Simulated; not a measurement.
# KZn3: a trial structure relaxed

Where does KZn3 go from the start given, Cu3Au (L1_2) type (Pm-3m, No. 221)?

Computed with an electronic-structure code (DFT PBE, scalar-relativistic, plane waves, PAW, unless a step's input says otherwise).

## 1. The starting structure

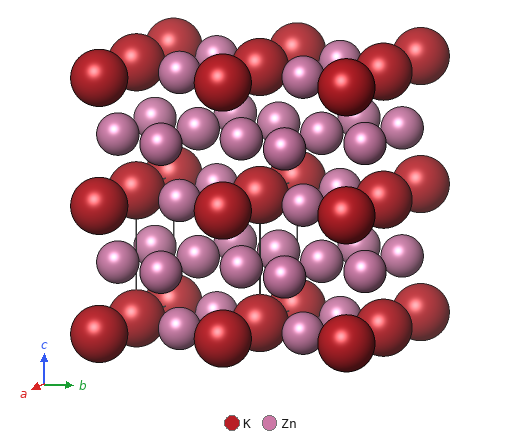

Start, viewed slightly off an axis; potassium red, zinc pink. 2×2×2 cells are drawn. Atoms on the faces are drawn again on the opposite ones.

As a file:

```
CELL_PARAMETERS angstrom
4.25577 0.00000 0.00000
0.00000 4.25577 0.00000
0.00000 0.00000 4.25577
ATOMIC_POSITIONS crystal
K 0.00000 0.00000 0.00000
Zn 0.00000 0.50000 0.50000
Zn 0.50000 0.00000 0.50000
Zn 0.50000 0.50000 0.00000
```

This is candidate A: Cu3Au (L1_2) type (Pm-3m, No. 221).

## 2. Probe: one point at the start (candidate A)

The input, input.yaml:

```yaml
crystal:
  lattice:
    - [4.2557658775, 0.0, 0.0]
    - [0.0, 4.2557658775, 0.0]
    - [0.0, 0.0, 4.2557658775]
  atoms:
    - { symbol: K, position: [0.0, 0.0, 0.0] }
    - { symbol: Zn, position: [0.0, 0.5, 0.5] }
    - { symbol: Zn, position: [0.5, 0.0, 0.5] }
    - { symbol: Zn, position: [0.5, 0.5, 0.0] }
basis:
  ecutwfc: 420
kpoints:
  mp_grid: { grid: [4, 4, 4] }
hamiltonian:
  xc: pbe
scf:
  occupations: { method: gaussian, width: 0.1 }
  lower_state_search: "off"
output:
  forces: true
  stress: true
  eigenvalues: true
```

Launch:

```bash
> dft run input.yaml --threads 1 --pin off --max-ram 2560MiB --backend cpu --events-out ev --progress --plain --runs-dir out
```

The program printed, shortened:

```text
[...]
SCF converged after 9 iterations
Free energy (F): -11493.193803 eV
[...]
E sigma→0 (E₀):  -11493.187139 eV
Entropy (-TS):   -0.013329 eV (-3.332 meV/atom)
Fermi energy:    9.000954 eV
[...]
--- Forces (eV/Å), atoms counted from 1 ---
  atom   1  K     -0.00000000     0.00000000    -0.00000000
  atom   2  Zn     0.00000000    -0.00000000     0.00000000
  atom   3  Zn    -0.00000000    -0.00000000     0.00000000
  atom   4  Zn    -0.00000000    -0.00000000     0.00000000
[...]
--- Stress (GPa, compression-positive) ---
        8.769419      -0.000000       0.000000
        0.000000       8.769419       0.000000
        0.000000       0.000000       8.769419
  P = ⅓ Tr σ = 8.7694 GPa (87.694 kbar)
--- Band table (eV; the first three rows and the last of 10) ---
  k-point 0: bands = ["-21.5863", "-5.2282", "-5.2282", "-5.2282", "0.8422", "1.2276", "1.2276", "1.2276", "1.2464", "1.2464", "1.3655", "1.6056", "1.6056", "1.6056", "1.8210", "1.8210", "1.8505", "1.9696", "1.9696", "1.9696", "8.5374", "8.5374", "9.4178", "9.4178", "9.4178", "14.7009", "15.2417"]
[...]
```

Wall time 0.95 s (1 thread of Intel Xeon 6975P-C (Granite Rapids), shared host); peak memory 0.36 GiB.

The probe gives pressure 8.8 GPa, largest force 0.00 eV/Å, gap on this mesh none (metal). Stress or forces are large, so a loose relaxation on a coarse mesh comes first.

## 3. A loose first relaxation (candidate A)

input.yaml: that of step 2 with these lines changed.

```diff
@@ -23 +23,6 @@
   eigenvalues: true
+relax:
+  adjacent_minimum: "off"
+  f_tol: 0.04
+  max_steps: 70
+  cell: { stress_tol: 0.4 }
```

Launch:

```bash
> dft run input.yaml --threads 1 --pin off --max-ram 2560MiB --backend cpu --events-out ev --progress --plain --runs-dir out
```

The program printed:

```text
Warning: RAYON_NUM_THREADS=1 ignored (pool sized by the plan → 1); use --threads N
Engine: dft, x86_64-unknown-linux-gnu
Pseudopotentials: kind: paw
Pseudopotential: K, paw, valence charge 9, recommended cutoff 420 eV (normal), K.paw
Pseudopotential: Zn, paw, valence charge 12, recommended cutoff 420 eV (normal), Zn.paw
Functional definition: PBE
  parameter kappa = 0.804
  parameter beta = 0.06672455060314922
  exchange = pbe_x(kappa = kappa, mu = beta*pi^2/3)
  correlation = pbe_c(beta = beta)
Crystal: 4 atoms, lattice volume = 77.078 Å³
Basis set: ecut = 420 eV, 1503 PW (Γ), exchange–correlation on 60×60×60 points (8 copies of the dense FFT grid, shifted against one another)
Bands: 27, of which v1, the nominal top of the filled ones, is band 23 counted from 1 (22 counted from 0)
Symmetry: 48 space group operations
Space group: Pm-3m (ITA 221), of the structure as read, at distance tolerance 4.3e-5 Å
k-points: 10 of 64
Non-local potential: K, projectors of the file, l = 0: 3, l = 1: 2, l = 2: 2
Non-local potential: Zn, projectors of the file, l = 0: 2, l = 1: 2, l = 2: 3, l = 3: 1
PAW form: soft (Blöchl's): semilocal exchange-correlation on the pseudo side does not see the compensation charge
PAW one-centre angular grid: K, 110 points (default); XC on 64 Gauss nodes
PAW one-centre angular grid: Zn, 590 points (default); XC on 64 Gauss nodes
Initial density: superposition of atomic densities (neutral atoms: chi_scale 0, normalization atom), corrected by the library's trained network
Initial wavefunctions: pseudopotential atomic-orbital guess
Functional: x = pbe(κ = 0.804, μ = 0.2195149727645171), c = pbe(β = 0.06672455060314922)
SCF iter   1: F=—  HF=-11493.196795 eV  |F-HF|=—  |Δ(HF+E_count)|=         —  Δρ=3.14e-3  dr2=6.19e-3  ethr=1.77e-3  ⟨swp⟩=6.0  Hψ=1149  notcnv=0
preconditioner: auto → Kerker (q_TF=auto, 2.494 Å⁻¹)  [metal: Δε(μ)=0.095 eV  Ē_g=10.189 eV  σ=0.100 eV  W_gap=0.50  n_scr=18 (ndim 8)  ℏωp=27.7 eV  f_vac=0.000  D(μ)=2.65/eV (n_scr^D=18)]
SCF iter   2: F=—  HF=-11493.194674 eV  |F-HF|=—  |Δ(HF+E_count)|=   2.12e-3  Δρ=2.09e-3  dr2=2.49e-3  ethr=1.38e-5  ⟨swp⟩=2.0  Hψ=506  notcnv=0
SCF iter   3: F=—  HF=-11493.193809 eV  |F-HF|=—  |Δ(HF+E_count)|=   8.65e-4  Δρ=9.25e-4  dr2=9.83e-4  ethr=5.54e-6  ⟨swp⟩=2.0  Hψ=417  notcnv=0
SCF iter   4: F=—  HF=-11493.193822 eV  |F-HF|=—  |Δ(HF+E_count)|=   1.25e-5  Δρ=5.79e-4  dr2=2.33e-4  ethr=2.19e-6  ⟨swp⟩=2.0  Hψ=444  notcnv=0
SCF iter   5: F=—  HF=-11493.193787 eV  |F-HF|=—  |Δ(HF+E_count)|=   3.42e-5  Δρ=3.37e-4  dr2=4.97e-5  ethr=5.18e-7  ⟨swp⟩=2.7  Hψ=414  notcnv=0
SCF iter   6: F=—  HF=-11493.193806 eV  |F-HF|=—  |Δ(HF+E_count)|=   1.89e-5  Δρ=1.24e-4  dr2=8.43e-6  ethr=1.10e-7  ⟨swp⟩=2.6  Hψ=465  notcnv=0
SCF iter   7: F=—  HF=-11493.193803 eV  |F-HF|=—  |Δ(HF+E_count)|=   2.85e-6  Δρ=1.19e-5  dr2=2.45e-7  ethr=1.87e-8  ⟨swp⟩=2.0  Hψ=439  notcnv=0
SCF iter   8: F=—  HF=-11493.193803 eV  |F-HF|=—  |Δ(HF+E_count)|=   3.72e-8  Δρ=1.71e-5  dr2=1.27e-7  ethr=2.22e-10  ⟨swp⟩=6.2  Hψ=1239  notcnv=0
SCF iter   9: F=-11493.193803 eV  HF=-11493.193803 eV  |F-HF|=2.84e-8  |Δ(HF+E_count)|=   3.93e-8  Δρ=7.23e-6  dr2=2.27e-8  ethr=2.22e-10  ⟨swp⟩=4.0  Hψ=876  notcnv=0
SCF 1 converged in 9 iterations: F = -11493.193803 eV  dr2 = 2.27e-8
relax step   1: F+E_penalty+E_count = -11493.19380325 eV  Δ(F+E_penalty+E_count) = +0.000e0 eV  max|allowed force component| = 1.232e-28 eV/Å  Δτ_max = 0.0000 Å  P = +8.769 GPa  Ω = 77.078 Å³  (9 SCF iters, dr2 threshold 1.00e-7 eV, accepted)
Crystal: 4 atoms, lattice volume = 88.910 Å³
Basis set: ecut = 420 eV, 1743 PW (Γ), exchange–correlation on 60×60×60 points (8 copies of the dense FFT grid, shifted against one another)
Initial density: handed on by an earlier stage of this run
Initial wavefunctions: those handed on with the density
iter 1 solved again at ethr=1.58e-4 eV; its pass at ethr=3.10e-3 eV (dr2=7.10e-2 eV) is discarded
SCF iter   1: F=—  HF=-11493.616285 eV  |F-HF|=—  |Δ(HF+E_count)|=         —  Δρ=9.03e-3  dr2=7.32e-2  ethr=1.58e-4  ⟨swp⟩=1.2  Hψ=1638  notcnv=0
preconditioner: auto → Resta (q_TF=auto, 2.436 Å⁻¹)  ε∞=7.7  [insulator: Δε(μ)=0.381 eV  Ē_g=10.009 eV  σ=0.100 eV  W_gap=0.86  n_scr=18 (ndim 8)  ℏωp=25.8 eV  f_vac=0.000  D(μ)=1.46/eV (n_scr^D=6)  ε∞_Penn≈7.7]
SCF iter   2: F=—  HF=-11493.596951 eV  |F-HF|=—  |Δ(HF+E_count)|=   1.93e-2  Δρ=2.49e-3  dr2=7.73e-3  ethr=1.58e-4  ⟨swp⟩=2.0  Hψ=498  notcnv=0
SCF iter   3: F=—  HF=-11493.592272 eV  |F-HF|=—  |Δ(HF+E_count)|=   4.68e-3  Δρ=1.90e-3  dr2=6.09e-3  ethr=1.72e-5  ⟨swp⟩=2.0  Hψ=501  notcnv=0
SCF iter   4: F=—  HF=-11493.590032 eV  |F-HF|=—  |Δ(HF+E_count)|=   2.24e-3  Δρ=7.13e-4  dr2=3.08e-4  ethr=1.35e-5  ⟨swp⟩=2.0  Hψ=448  notcnv=0
SCF iter   5: F=—  HF=-11493.590062 eV  |F-HF|=—  |Δ(HF+E_count)|=   3.04e-5  Δρ=8.23e-5  dr2=1.25e-5  ethr=6.85e-7  ⟨swp⟩=2.0  Hψ=447  notcnv=0
SCF iter   6: F=—  HF=-11493.590060 eV  |F-HF|=—  |Δ(HF+E_count)|=   2.31e-6  Δρ=2.65e-5  dr2=5.84e-7  ethr=2.78e-8  ⟨swp⟩=2.0  Hψ=489  notcnv=0
SCF iter   7: F=-11493.590060 eV  HF=-11493.590060 eV  |F-HF|=2.29e-9  |Δ(HF+E_count)|=   2.86e-7  Δρ=1.03e-5  dr2=7.43e-8  ethr=8.89e-10  ⟨swp⟩=7.6  Hψ=1313  notcnv=0
SCF 2 converged in 7 iterations: F = -11493.590060 eV  dr2 = 7.43e-8
relax step   2: F+E_penalty+E_count = -11493.59006043 eV  Δ(F+E_penalty+E_count) = -3.963e-1 eV  max|allowed force component| = 2.932e-29 eV/Å  Δτ_max = 0.0000 Å  P = +2.705 GPa  Ω = 88.910 Å³  energy of the carried Pulay correction = -3.380e-3 eV  (7 SCF iters, dr2 threshold 4.00e-7 eV, accepted)
Crystal: 4 atoms, lattice volume = 95.430 Å³
Basis set: ecut = 420 eV, 1863 PW (Γ), exchange–correlation on 60×60×60 points (8 copies of the dense FFT grid, shifted against one another)
iter 1 solved again at ethr=2.98e-5 eV; its pass at ethr=3.10e-3 eV (dr2=1.34e-2 eV) is discarded
SCF iter   1: F=—  HF=-11493.660801 eV  |F-HF|=—  |Δ(HF+E_count)|=         —  Δρ=3.70e-3  dr2=1.41e-2  ethr=2.98e-5  ⟨swp⟩=1.6  Hψ=1598  notcnv=0
preconditioner: auto → Resta (q_TF=auto, 2.407 Å⁻¹)  ε∞=7.5  [insulator: Δε(μ)=0.329 eV  Ē_g=9.762 eV  σ=0.100 eV  W_gap=0.85  n_scr=26 (ndim 8)  ℏωp=24.9 eV  f_vac=0.000  D(μ)=1.42/eV (n_scr^D=6)  ε∞_Penn≈7.5]
SCF iter   2: F=—  HF=-11493.657192 eV  |F-HF|=—  |Δ(HF+E_count)|=   3.61e-3  Δρ=1.04e-3  dr2=2.03e-3  ethr=2.98e-5  ⟨swp⟩=2.0  Hψ=426  notcnv=0
SCF iter   3: F=—  HF=-11493.656218 eV  |F-HF|=—  |Δ(HF+E_count)|=   9.74e-4  Δρ=8.05e-4  dr2=1.26e-3  ethr=4.52e-6  ⟨swp⟩=2.0  Hψ=456  notcnv=0
SCF iter   4: F=—  HF=-11493.655734 eV  |F-HF|=—  |Δ(HF+E_count)|=   4.85e-4  Δρ=2.94e-4  dr2=6.93e-5  ethr=2.79e-6  ⟨swp⟩=2.0  Hψ=450  notcnv=0
SCF iter   5: F=—  HF=-11493.655675 eV  |F-HF|=—  |Δ(HF+E_count)|=   5.88e-5  Δρ=5.70e-5  dr2=3.78e-6  ethr=1.54e-7  ⟨swp⟩=2.0  Hψ=487  notcnv=0
SCF iter   6: F=-11493.655674 eV  HF=-11493.655674 eV  |F-HF|=1.48e-8  |Δ(HF+E_count)|=   9.43e-7  Δρ=1.77e-5  dr2=2.64e-7  ethr=8.89e-10  ⟨swp⟩=4.5  Hψ=1506  notcnv=0
SCF 3 converged in 6 iterations: F = -11493.655674 eV  dr2 = 2.64e-7
relax step   3: F+E_penalty+E_count = -11493.65567410 eV  Δ(F+E_penalty+E_count) = -6.561e-2 eV  max|allowed force component| = 2.335e-29 eV/Å  Δτ_max = 0.0000 Å  P = +0.711 GPa  Ω = 95.430 Å³  energy of the carried Pulay correction = -5.046e-3 eV  (6 SCF iters, dr2 threshold 4.00e-7 eV, accepted)
Crystal: 4 atoms, lattice volume = 97.992 Å³
Basis set: ecut = 420 eV, 1935 PW (Γ), exchange–correlation on 60×60×60 points (8 copies of the dense FFT grid, shifted against one another)
iter 1 solved again at ethr=3.05e-6 eV; its pass at ethr=3.10e-3 eV (dr2=1.37e-3 eV) is discarded
SCF iter   1: F=—  HF=-11493.662170 eV  |F-HF|=—  |Δ(HF+E_count)|=         —  Δρ=1.27e-3  dr2=1.98e-3  ethr=3.05e-6  ⟨swp⟩=2.9  Hψ=1576  notcnv=0
eigensolver tolerance schedule calibrated: the retry pair's looser diagonalisation under-reported the residual by θ = 0.31 (0.10/decade); ethr = c·dr2/N_el runs at the constant in force after the calibration composes with the one it found (an armed cap, an earlier calibration), c = 9.7e-2
preconditioner: auto → Resta (q_TF=auto, 2.396 Å⁻¹)  ε∞=7.5  [insulator: Δε(μ)=0.304 eV  Ē_g=9.664 eV  σ=0.100 eV  W_gap=0.85  n_scr=26 (ndim 8)  ℏωp=24.6 eV  f_vac=0.000  D(μ)=1.47/eV (n_scr^D=6)  ε∞_Penn≈7.5]
SCF iter   2: F=—  HF=-11493.661695 eV  |F-HF|=—  |Δ(HF+E_count)|=   4.75e-4  Δρ=3.82e-4  dr2=3.37e-4  ethr=3.05e-6  ⟨swp⟩=2.0  Hψ=449  notcnv=0
SCF iter   3: F=—  HF=-11493.661466 eV  |F-HF|=—  |Δ(HF+E_count)|=   2.29e-4  Δρ=3.28e-4  dr2=2.04e-4  ethr=7.24e-7  ⟨swp⟩=2.0  Hψ=446  notcnv=0
SCF iter   4: F=—  HF=-11493.661391 eV  |F-HF|=—  |Δ(HF+E_count)|=   7.44e-5  Δρ=1.17e-4  dr2=1.12e-5  ethr=4.39e-7  ⟨swp⟩=2.0  Hψ=456  notcnv=0
SCF iter   5: F=—  HF=-11493.661392 eV  |F-HF|=—  |Δ(HF+E_count)|=   9.65e-7  Δρ=2.48e-5  dr2=1.05e-6  ethr=2.41e-8  ⟨swp⟩=2.0  Hψ=480  notcnv=0
SCF iter   6: F=-11493.661392 eV  HF=-11493.661392 eV  |F-HF|=3.17e-9  |Δ(HF+E_count)|=   3.48e-7  Δρ=6.97e-6  dr2=5.43e-8  ethr=8.59e-10  ⟨swp⟩=6.9  Hψ=1304  notcnv=0
SCF 4 converged in 6 iterations: F = -11493.661392 eV  dr2 = 5.43e-8
relax step   4: F+E_penalty+E_count = -11493.66139175 eV  Δ(F+E_penalty+E_count) = -5.718e-3 eV  max|allowed force component| = 5.654e-29 eV/Å  Δτ_max = 0.0000 Å  P = +0.103 GPa  Ω = 97.992 Å³  energy of the carried Pulay correction = -5.667e-3 eV  (6 SCF iters, dr2 threshold 4.00e-7 eV, accepted)
Basis set: ecut = 420 eV, 1935 PW (Γ), exchange–correlation on 64×64×64 points (8 copies of the dense FFT grid, shifted against one another)
Initial wavefunctions: pseudopotential atomic-orbital guess (no wavefunctions were taken with the density)
iter 1 solved again at ethr=2.03e-6 eV; its pass at ethr=3.10e-3 eV (dr2=9.12e-4 eV) is discarded
SCF iter   1: F=—  HF=-11493.637533 eV  |F-HF|=—  |Δ(HF+E_count)|=         —  Δρ=2.07e-3  dr2=1.16e-4  ethr=2.03e-6  ⟨swp⟩=2.2  Hψ=1730  notcnv=0
preconditioner: auto → Resta (q_TF=auto, 2.396 Å⁻¹)  ε∞=7.5  [insulator: Δε(μ)=0.298 eV  Ē_g=9.642 eV  σ=0.100 eV  W_gap=0.85  n_scr=26 (ndim 8)  ℏωp=24.6 eV  f_vac=0.000  D(μ)=1.45/eV (n_scr^D=6)  ε∞_Penn≈7.5]
SCF iter   2: F=—  HF=-11493.662080 eV  |F-HF|=—  |Δ(HF+E_count)|=   2.45e-2  Δρ=1.05e-3  dr2=3.20e-5  ethr=2.58e-7  ⟨swp⟩=2.0  Hψ=490  notcnv=0
SCF iter   3: F=—  HF=-11493.668784 eV  |F-HF|=—  |Δ(HF+E_count)|=   6.70e-3  Δρ=4.21e-4  dr2=4.87e-6  ethr=7.11e-8  ⟨swp⟩=2.0  Hψ=476  notcnv=0
SCF iter   4: F=—  HF=-11493.670043 eV  |F-HF|=—  |Δ(HF+E_count)|=   1.26e-3  Δρ=2.88e-5  dr2=2.90e-7  ethr=1.08e-8  ⟨swp⟩=2.0  Hψ=489  notcnv=0
SCF iter   5: F=—  HF=-11493.670041 eV  |F-HF|=—  |Δ(HF+E_count)|=   1.97e-6  Δρ=5.38e-6  dr2=4.38e-8  ethr=6.44e-10  ⟨swp⟩=2.6  Hψ=487  notcnv=0
SCF iter   6: F=—  HF=-11493.670041 eV  |F-HF|=—  |Δ(HF+E_count)|=   2.45e-8  Δρ=2.46e-6  dr2=6.86e-9  ethr=9.73e-11  ⟨swp⟩=2.1  Hψ=449  notcnv=0
SCF iter   7: F=-11493.670041 eV  HF=-11493.670041 eV  |F-HF|=3.55e-10  |Δ(HF+E_count)|=   4.65e-9  Δρ=8.03e-7  dr2=1.21e-9  ethr=5.69e-12  ⟨swp⟩=4.1  Hψ=924  notcnv=0
SCF 5 converged in 7 iterations: F = -11493.670041 eV  dr2 = 1.21e-9
relax step   5: F+E_penalty+E_count = -11493.67004107 eV  Δ(F+E_penalty+E_count) = -8.649e-3 eV  max|allowed force component| = 5.962e-29 eV/Å  Δτ_max = 0.0000 Å  P = +0.252 GPa  Ω = 97.992 Å³  stress off target by 2.52e-1 GPa  SCF on the basis re-selected at this cell (its energy is not comparable with the rows above)  (7 SCF iters)
basis re-selected at this cell: Δ(F+E_penalty+E_count) = -8.649e-3 eV, ΔP = +0.149 GPa vs the last step (what re-selecting the basis moved, of the pressure what is left beyond the Pulay correction that the steps carried, after the strain that the cell walked since its last selection, with what the two solves' SCF thresholds leave and, on support functions, any second-order correction that the steps lacked; it is no measure of the basis error at this ecutwfc). The dense FFT grid was sized anew with the basis: this SCF ran on 32×32×32 points, the steps before it on 30×30×30, so part of this shift can come from that change (see relax.cell in the input reference). This SCF's stress stands 2.52e-1 GPa from its target on what of the cell is left free (relax.cell.stress_tol is 4.00e-1 GPa) and its largest allowed force component is 5.96e-29 eV/Å (relax.f_tol is 4.00e-2 eV/Å): within both
SCF converged after 7 iterations
Free energy (F): -11493.670041 eV
Harris-Foulkes:  -11493.670041 eV  (|F-HF|=3.55e-10)
Internal energy: -11493.662824 eV  (E = F + TS)
E sigma→0 (E₀):  -11493.666433 eV
Entropy (-TS):   -0.007217 eV (-1.804 meV/atom)
Fermi energy:    6.480081 eV
--- Per-component energies (eV) ---
  E_band       = -93.461989
  E_kinetic    = 644.042255
  E_local      = -6008.963805  (includes V_loc(G=0)·N_el)
  E_nonlocal   = 1848.662208
  E_hartree    = 2474.570930
  E_xc         = -543.816546
  E_vxc        = -316.168069  (∫ρ·V_xc dr)
  E_paw        = -6259.597926  (= ΣΔE_a)
  E_vpaw       = -1210.177374  (= ΣTr[D̂ρ^β])
  E_aug_tail   = -0.001140  (compensation charges beyond the density's cutoff)
  E_ewald      = -3648.558801
  E_smearing   = -0.007217  (= −TS)
  E_closure    = 0.000000  (closes the sum)
  Σ components = -11493.670041   (vs F -11493.670041, Δ=0.00e0)
--- Forces (eV/Å), atoms counted from 1 ---
  atom   1  K      0.00000000     0.00000000     0.00000000
  atom   2  Zn     0.00000000    -0.00000000     0.00000000
  atom   3  Zn     0.00000000     0.00000000     0.00000000
  atom   4  Zn     0.00000000    -0.00000000    -0.00000000
  max |Σ_I F_I| component: 1.99e-28 eV/Å
--- Stress (GPa, compression-positive) ---
        0.251735      -0.000000       0.000000
       -0.000000       0.251735       0.000000
        0.000000       0.000000       0.251735
  P = ⅓ Tr σ = 0.2517 GPa (2.517 kbar)
--- Band table (eV; the first three rows and the last of 10) ---
  k-point 0: bands = ["-24.3025", "-7.8699", "-7.8699", "-7.8699", "-0.9353", "-0.9126", "-0.9126", "-0.9126", "-0.8924", "-0.8924", "-0.6981", "-0.6981", "-0.6981", "-0.5546", "-0.5546", "-0.5499", "-0.4635", "-0.4635", "-0.4635", "-0.4485", "5.6267", "5.6267", "6.9023", "6.9023", "6.9023", "11.3186", "11.9761"]
  k-point 1: bands = ["-24.3011", "-7.9194", "-7.8683", "-7.8683", "-0.8936", "-0.8724", "-0.8674", "-0.8602", "-0.8602", "-0.8396", "-0.7157", "-0.6900", "-0.6900", "-0.5929", "-0.5825", "-0.5526", "-0.5343", "-0.5343", "-0.4634", "0.0256", "3.6329", "5.9630", "7.1294", "7.1294", "8.5821", "9.5528", "10.3926"]
  k-point 2: bands = ["-24.2998", "-7.9677", "-7.8666", "-7.8666", "-0.8697", "-0.8434", "-0.7912", "-0.7637", "-0.7594", "-0.7594", "-0.7384", "-0.6926", "-0.6926", "-0.6582", "-0.6424", "-0.6424", "-0.6381", "-0.5507", "-0.4634", "1.1149", "1.8215", "6.6030", "7.4092", "7.4092", "8.0492", "9.6938", "9.6938"]
  k-point 9: bands = ["-24.2952", "-7.9263", "-7.9263", "-7.9263", "-0.8963", "-0.8775", "-0.8775", "-0.8775", "-0.7922", "-0.7922", "-0.7922", "-0.6669", "-0.6669", "-0.6259", "-0.6259", "-0.6259", "-0.5114", "-0.5114", "-0.5114", "3.6609", "3.6609", "3.6609", "4.7982", "6.1439", "6.1439", "6.1439", "11.2032"]
--- Relaxed structure (4 steps of the walk, 4 accepted, 1 SCFs on fresh bases) ---
  F+E_penalty+E_count = -11493.67004107 eV   max|allowed force component| = 5.962e-29 eV/Å   (the final SCF, on the basis selected at the relaxed cell)
  cell:  # Å, volume = 97.9920 Å³
    - [4.610310852930558, 1.6370404527291505e-33, -4.237045877651918e-33]
    - [1.3802497934775189e-33, 4.610310852930558, 1.2839532962581572e-34]
    - [-4.49383653690355e-33, 1.2839532962581572e-34, 4.610310852930558]
  atoms:
    - { symbol: K, position: [1.810184112404498e-34, -3.0169735206686722e-34, -1.8101841124012906e-34] }
    - { symbol: Zn, position: [-1.0257709970272077e-33, 0.49999999999999994, 0.49999999999999994] }
    - { symbol: Zn, position: [0.49999999999999994, 6.637341745469728e-34, 0.49999999999999994] }
    - { symbol: Zn, position: [0.49999999999999994, 0.49999999999999994, 6.033947041338337e-35] }
```

Wall time 5 s (1 thread of Intel Xeon 6975P-C (Granite Rapids), shared host); peak memory 0.41 GiB.

Relaxation path:

```csv
step,E - E(step 1) (eV/cell),largest force component (eV/Å),pressure (GPa),volume (Å³)
1,0.0000,0.0000,8.77,77.08
2,-0.3963,0.0000,2.71,88.91
3,-0.4619,0.0000,0.71,95.43
4,-0.4676,0.0000,0.10,97.99
5,-0.4762,0.0000,0.25,97.99
```

Step 1 is the start. Step 5 repeats the geometry before it on a plane-wave basis chosen anew for that cell, so its energy need not be comparable with the rows above.

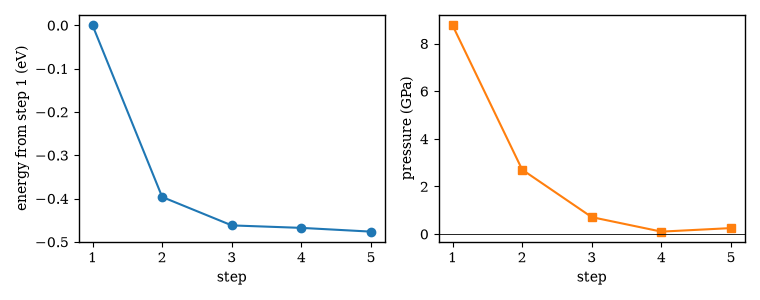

Energy and pressure along the relaxation.

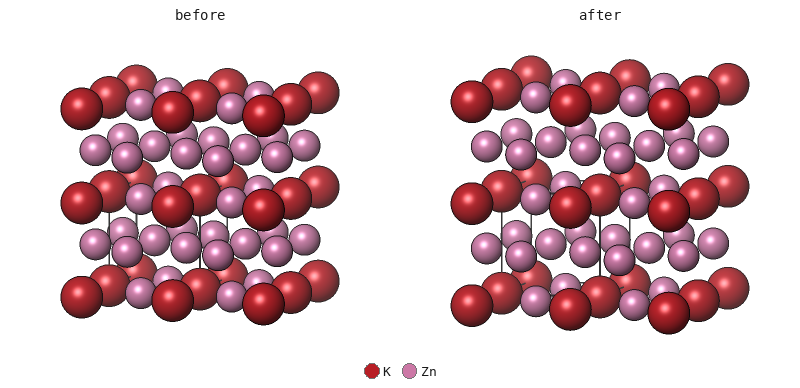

Before and after, at one scale.

|  | before | after | change |
| --- | --- | --- | --- |
| a (Å) | 4.256 | 4.610 | +8.3 % |
| b (Å) | 4.256 | 4.610 | +8.3 % |
| c (Å) | 4.256 | 4.610 | +8.3 % |
| volume (Å³/atom) | 19.27 | 24.50 | +27.1 % |
| shortest distance (Å) | 3.009 | 3.260 | +8.3 % |
| space group (0.01 Å) | Pm-3m | Pm-3m | same |

The run keeps the 48 symmetry operations of the start, so it could not have lowered the symmetry.

(Continued in part 2 of 3.)
